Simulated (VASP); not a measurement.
## Single-point calculation, with input and output: CdTe

System: CdTe (2 atoms in the cell).
Method: DFT, plane waves, PAW, settings varied from a PBE run (VASP 6.6.1).

The structure was built on a prototype by a generator. The geometry comes from this level: r2SCAN (a point of a series of strains).

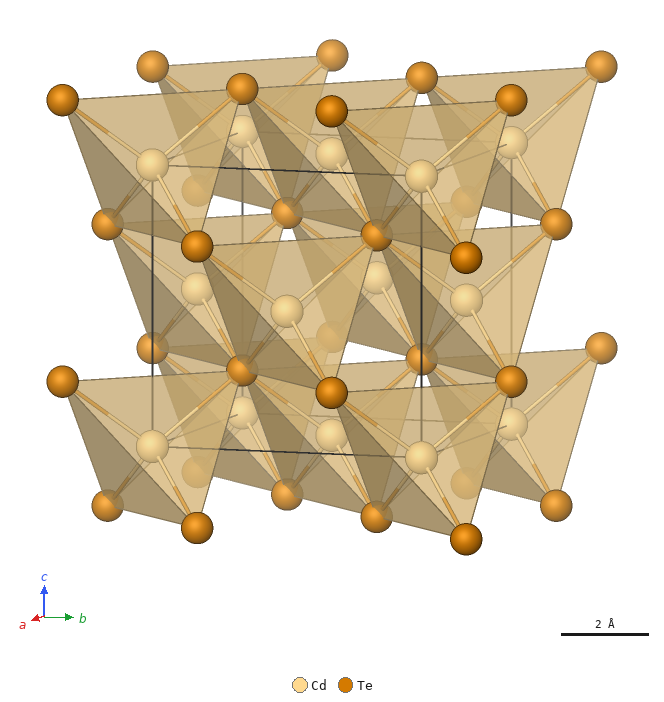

**Figure 1.** The structure as given in the input (polyhedral view of the cell 4 times as large as that of the calculation, set on its symmetry axes, seen slightly off an axis; polyhedra are completed across the faces of the cell).

**INCAR**
```
ENCUT = 520.000000
SIGMA = 0.020000
EDIFF = 1.00e-07
GGA = PE
PREC = Accurate
IBRION = -1
ISIF = 2
ISMEAR = -1
NBANDS = 16
NELM = 120
NSW = 0
LASPH = .TRUE.
LCHARG = .FALSE.
LWAVE = .FALSE.
LREAL = Auto
```

**KPOINTS**
```
KPOINTS created by Atomic Simulation Environment
0
Gamma
6 6 6
0 0 0
```

**POSCAR**
```
Cd Te
 1.0000000000000000
    -0.0000000000000000    3.2799551161722134    3.2799551161722134
     3.2799551161722134    0.0000000000000000    3.2799551161722134
     3.2799551161722134    3.2799551161722134    0.0000000000000000
 Cd  Te
   1   1
Cartesian
  0.0000000000000000  0.0000000000000000 -0.0000000000000000
  1.6399775580861065  1.6399775580861065  1.6399775580861065
```

Hardware: 1 CPU thread, shared host.

Run as:
```bash
mpirun -np 1 vasp_std
```

**OSZICAR**
```
N       E                     dE             d eps       ncg     rms          rms(c)
DAV:   1     0.993994205416E+02    0.99399E+02   -0.83171E+03   520   0.972E+02
DAV:   2    -0.150977353409E+01   -0.10091E+03   -0.96215E+02   592   0.235E+02
DAV:   3    -0.500299597450E+01   -0.34932E+01   -0.34883E+01   640   0.459E+01
DAV:   4    -0.503464090942E+01   -0.31645E-01   -0.31644E-01   736   0.377E+00
DAV:   5    -0.503471493818E+01   -0.74029E-04   -0.74029E-04   672   0.178E-01    0.520E+00
DAV:   6    -0.481521915080E+01    0.21950E+00   -0.37352E-01   600   0.713E+00    0.431E+00
DAV:   7    -0.479976506618E+01    0.15454E-01   -0.10343E-01   568   0.207E+00    0.168E+00
DAV:   8    -0.480073748188E+01   -0.97242E-03   -0.10323E-02   576   0.114E+00    0.452E-01
DAV:   9    -0.480107752883E+01   -0.34005E-03   -0.94867E-04   592   0.314E-01    0.102E-01
DAV:  10    -0.480113775198E+01   -0.60223E-04   -0.11049E-04   632   0.996E-02    0.548E-02
DAV:  11    -0.480117847971E+01   -0.40728E-04   -0.80581E-05   584   0.550E-02    0.373E-02
DAV:  12    -0.480117761891E+01    0.86080E-06   -0.30612E-06   640   0.133E-02    0.224E-02
DAV:  13    -0.480117740713E+01    0.21178E-06   -0.61342E-07   616   0.364E-03    0.131E-02
DAV:  14    -0.480117750258E+01   -0.95448E-07   -0.95015E-07   576   0.541E-03
   1 F= -.48011775E+01 E0= -.48011775E+01  d E =-.775310E-09
```

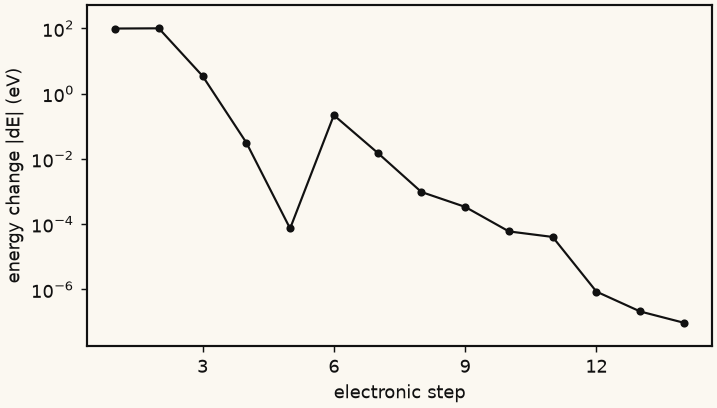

**Figure 2.** Convergence of the self-consistent field: energy change |dE| against the electronic step. It takes 14 electronic steps. The density is held fixed in the first few steps, and dE rises again when its update begins.

**Parts of OUTCAR**
```
k-points           NKPTS =     16   k-points in BZ     NKDIM =     16   number of bands    NBANDS=     16

   NELECT =      18.0000    total number of electrons

   dimension x,y,z NGX =    36 NGY =   36 NGZ =   36
   dimension x,y,z NGXF=    72 NGYF=   72 NGZF=   72

  energy-cutoff  :      520.00
  volume of cell :       70.57
      direct lattice vectors                 reciprocal lattice vectors
     0.000000000  3.279955116  3.279955116    -0.152441110  0.152441110  0.152441110
     3.279955116  0.000000000  3.279955116     0.152441110 -0.152441110  0.152441110
     3.279955116  3.279955116  0.000000000     0.152441110  0.152441110 -0.152441110

 k-points in reciprocal lattice and weights: KPOINTS created by Atomic Simulation Env
   0.00000000  0.00000000  0.00000000       0.005
   0.16666667  0.00000000  0.00000000       0.037
   0.33333333  0.00000000  0.00000000       0.037
   0.50000000  0.00000000  0.00000000       0.019
   0.16666667  0.16666667  0.00000000       0.028
   0.33333333  0.16666667  0.00000000       0.111
   0.50000000  0.16666667  0.00000000       0.111
  -0.33333333  0.16666667  0.00000000       0.111
  -0.16666667  0.16666667  0.00000000       0.056
   0.33333333  0.33333333  0.00000000       0.028
   0.50000000  0.33333333  0.00000000       0.111
  -0.33333333  0.33333333  0.00000000       0.056
   0.50000000  0.50000000  0.00000000       0.014
   0.50000000  0.33333333  0.16666667       0.111
  -0.33333333  0.33333333  0.16666667       0.111
  -0.33333333  0.50000000  0.16666667       0.056

 E-fermi :   2.3685

 k-point     1 :       0.0000    0.0000    0.0000
  band No.  band energies     occupation
      1      -8.9444      2.00000
      2      -6.1449      2.00000
      3      -6.1449      2.00000
      4      -6.1449      2.00000
      5      -5.9107      2.00000
      6      -5.9107      2.00000
      7       2.0274      2.00000
      8       2.0274      2.00000
      9       2.0274      2.00000
     10       2.6868      0.00000
     11       6.6501      0.00000
     12       6.6501      0.00000
     13       6.6501      0.00000
     14       9.4405      0.00000
     15      11.3193      0.00000
     16      11.3193      0.00000

 k-point     2 :       0.1667    0.0000    0.0000
  band No.  band energies     occupation
      1      -8.8530      2.00000
      2      -6.1282      2.00000
      3      -6.1282      2.00000
      4      -6.0650      2.00000
      5      -5.9117      2.00000
      6      -5.9117      2.00000
      7       0.3346      2.00000
      8       1.8160      2.00000
      9       1.8160      2.00000
     10       3.7960      0.00000
     11       6.7367      0.00000
     12       6.9720      0.00000
     13       6.9720      0.00000
     14      10.4274      0.00000
     15      10.4831      0.00000
     16      10.4831      0.00000

 k-point     3 :       0.3333    0.0000    0.0000
  band No.  band energies     occupation
      1      -8.6706      2.00000
      2      -6.0993      2.00000
      3      -6.0993      2.00000
      4      -5.9080      2.00000
      5      -5.9080      2.00000
      6      -5.8066      2.00000
      7      -1.4126      2.00000
      8       1.4598      2.00000
      9       1.4598      2.00000
     10       3.9084      0.00000
     11       7.2539      0.00000
     12       7.2539      0.00000
     13       8.1944      0.00000
     14      10.1005      0.00000
     15      10.8672      0.00000
     16      10.8672      0.00000

 k-point     4 :       0.5000    0.0000    0.0000
  band No.  band energies     occupation
      1      -8.5816      2.00000
      2      -6.0880      2.00000
      3      -6.0880      2.00000
      4      -5.9026      2.00000
      5      -5.9026      2.00000
      6      -5.5864      2.00000
      7      -2.1957      2.00000
      8       1.3045      2.00000
      9       1.3045      2.00000
     10       3.8080      0.00000
     11       7.2262      0.00000
     12       7.2262      0.00000
     13       9.0749      0.00000
     14      10.5500      0.00000
     15      12.2469      0.00000
     16      12.2469      0.00000

 k-point     5 :       0.1667    0.1667    0.0000
  band No.  band energies     occupation
      1      -8.8228      2.00000
      2      -6.1112      2.00000
      3      -6.1112      2.00000
      4      -6.0642      2.00000
      5      -5.9175      2.00000
      6      -5.9038      2.00000
      7       0.3129      2.00000
      8       1.4661      2.00000
      9       1.4661      2.00000
     10       4.4020      0.00000
     11       5.7900      0.00000
     12       7.5511      0.00000
     13       7.5511      0.00000
     14       9.2269      0.00000
     15      11.1336      0.00000
     16      11.5584      0.00000

 k-point     6 :       0.3333    0.1667    0.0000
  band No.  band energies     occupation
      1      -8.6719      2.00000
      2      -6.0883      2.00000
      3      -6.0786      2.00000
      4      -5.9521      2.00000
      5      -5.8985      2.00000
      6      -5.8323      2.00000
      7      -0.9958      2.00000
      8       0.9745      2.00000
      9       1.0831      2.00000
     10       4.8162      0.00000
     11       6.0827      0.00000
     12       7.7518      0.00000
     13       8.1038      0.00000
     14       9.8440      0.00000
     15      11.7161      0.00000
     16      11.7571      0.00000

 k-point     7 :       0.5000    0.1667    0.0000
  band No.  band energies     occupation
      1      -8.5545      2.00000
      2      -6.0749      2.00000
      3      -6.0647      2.00000
      4      -5.9243      2.00000
      5      -5.8999      2.00000
      6      -5.5624      2.00000
      7      -2.0039      2.00000
      8       0.4752      2.00000
      9       1.0050      2.00000
     10       4.7467      0.00000
     11       6.7427      0.00000
     12       7.9443      0.00000
     13       8.5519      0.00000
     14      10.7832      0.00000
     15      11.9578      0.00000
     16      12.3285      0.00000

 k-point     8 :      -0.3333    0.1667    0.0000
  band No.  band energies     occupation
      1      -8.5834      2.00000
      2      -6.0773      2.00000
      3      -6.0760      2.00000
      4      -5.9135      2.00000
      5      -5.9121      2.00000
      6      -5.6356      2.00000
      7      -1.7601      2.00000
      8       0.3511      2.00000
      9       1.2828      2.00000
     10       4.7863      0.00000
     11       6.9990      0.00000
     12       7.6484      0.00000
     13       8.3005      0.00000
     14      10.4732      0.00000
     15      11.1529      0.00000
     16      12.2989      0.00000

 k-point     9 :      -0.1667    0.1667    0.0000
  band No.  band energies     occupation
      1      -8.7316      2.00000
      2      -6.1091      2.00000
      3      -6.0960      2.00000
      4      -5.9470      2.00000
      5      -5.9191      2.00000
      6      -5.8865      2.00000
      7      -0.6086      2.00000
      8       0.8620      2.00000
      9       1.7025      2.00000
     10       4.5936      0.00000
     11       6.7199      0.00000
     12       7.1945      0.00000
     13       7.5224      0.00000
     14       9.7574      0.00000
     15      10.9481      0.00000
     16      11.7171      0.00000

 k-point    10 :       0.3333    0.3333    0.0000
  band No.  band energies     occupation
      1      -8.5843      2.00000
      2      -6.0383      2.00000
      3      -6.0383      2.00000
      4      -5.9871      2.00000
      5      -5.8900      2.00000
      6      -5.7242      2.00000
      7      -1.3399      2.00000
      8       0.6284      2.00000
      9       0.6284      2.00000
     10       4.7839      0.00000
     11       5.1899      0.00000
     12       9.2799      0.00000
     13       9.4285      0.00000
     14       9.4285      0.00000
     15      12.2187      0.00000
     16      13.8520      0.00000

 k-point    11 :       0.5000    0.3333    0.0000
  band No.  band energies     occupation
      1      -8.4993      2.00000
      2      -6.0356      2.00000
      3      -6.0195      2.00000
      4      -5.9676      2.00000
      5      -5.8908      2.00000
      6      -5.5008      2.00000
      7      -1.9156      2.00000
      8       0.0076      2.00000
      9       0.5026      2.00000
     10       4.8744      0.00000
     11       5.7295      0.00000
     12       8.9323      0.00000
     13       9.6303      0.00000
     14      10.9568      0.00000
     15      12.6092      0.00000
     16      13.3226      0.00000

 k-point    12 :      -0.3333    0.3333    0.0000
  band No.  band energies     occupation
      1      -8.4996      2.00000
      2      -6.0532      2.00000
      3      -6.0366      2.00000
      4      -5.9343      2.00000
      5      -5.9060      2.00000
      6      -5.4485      2.00000
      7      -1.9413      2.00000
      8      -0.4233      2.00000
      9       0.7925      2.00000
     10       5.0678      0.00000
     11       7.0731      0.00000
     12       8.8091      0.00000
     13       8.9460      0.00000
     14       9.4595      0.00000
     15      10.9841      0.00000
     16      14.1212      0.00000

 k-point    13 :       0.5000    0.5000    0.0000
  band No.  band energies     occupation
      1      -8.4711      2.00000
      2      -6.0003      2.00000
      3      -5.9989      2.00000
      4      -5.9989      2.00000
      5      -5.8831      2.00000
      6      -5.4589      2.00000
      7      -2.1087      2.00000
      8       0.2834      2.00000
      9       0.2834      2.00000
     10       4.6990      0.00000
     11       4.7117      0.00000
     12      10.6755      0.00000
     13      10.9723      0.00000
     14      10.9723      0.00000
     15      12.7736      0.00000
     16      13.4674      0.00000

 k-point    14 :       0.5000    0.3333    0.1667
  band No.  band energies     occupation
      1      -8.5556      2.00000
      2      -6.0592      2.00000
      3      -6.0518      2.00000
      4      -5.9460      2.00000
      5      -5.8991      2.00000
      6      -5.6128      2.00000
      7      -1.6185      2.00000
      8       0.0863      2.00000
      9       0.7985      2.00000
     10       5.4873      0.00000
     11       6.1962      0.00000
     12       7.3583      0.00000
     13       9.3276      0.00000
     14      10.1523      0.00000
     15      12.1905      0.00000
     16      13.2835      0.00000

 k-point    15 :      -0.3333    0.3333    0.1667
  band No.  band energies     occupation
      1      -8.4996      2.00000
      2      -6.0520      2.00000
      3      -6.0389      2.00000
      4      -5.9319      2.00000
      5      -5.9074      2.00000
      6      -5.4480      2.00000
      7      -1.9733      2.00000
      8      -0.2147      2.00000
      9       0.5347      2.00000
     10       5.6390      0.00000
     11       6.6862      0.00000
     12       7.7236      0.00000
     13       9.2865      0.00000
     14       9.8737      0.00000
     15      12.4087      0.00000
     16      13.0768      0.00000

 k-point    16 :      -0.3333    0.5000    0.1667
  band No.  band energies     occupation
      1      -8.4722      2.00000
      2      -6.0270      2.00000
      3      -6.0253      2.00000
      4      -5.9525      2.00000
      5      -5.8987      2.00000
      6      -5.4051      2.00000
      7      -2.0215      2.00000
      8      -0.0509      2.00000
      9       0.0494      2.00000
     10       5.6703      0.00000
     11       5.8498      0.00000
     12       8.6416      0.00000
     13       8.9483      0.00000
     14      11.4200      0.00000
     15      12.9450      0.00000
     16      13.2707      0.00000

  Total        0.4952082      0.4952082      0.4952082      0.0000000      0.0000000     -0.0000000
  in kB       11.2425462     11.2425462     11.2425462      0.0000000      0.0000000     -0.0000000
  external PRESSURE =      11.2425462 kB  Pullay stress =       0.0000000 kB

 POSITION                                       TOTAL-FORCE (eV/Angst)
 -----------------------------------------------------------------------------------
      0.00000      0.00000      0.00000         0.000000      0.000000      0.000000
      1.63998      1.63998      1.63998        -0.000000     -0.000000     -0.000000
 -----------------------------------------------------------------------------------
    total drift:                               -0.000000     -0.000000     -0.000000

  FREE ENERGIE OF THE ION-ELECTRON SYSTEM (eV)
  ---------------------------------------------------
  free  energy   TOTEN  =        -4.8011775026 eV

  energy  without entropy=       -4.8011775018  energy(sigma->0) =       -4.80117750
```

**Summary**

```csv
quantity,value
outcome,converged
space group (tolerance 0.01 Å),F-43m (216)
electrons treated,18
free energy,−4.8012 eV
Fermi energy,2.369 eV
band gap,0.66 eV
pressure,1.12 GPa
largest force (length of the vector),under 0.001 eV/Å
wall time,29 s
peak memory,0.21 GiB
```

**Remarks**

Settings chosen away from the usual ones: LREAL = Auto.

Hardware: one MPI rank of Intel Xeon Platinum 8488C. The machine was shared with other jobs.
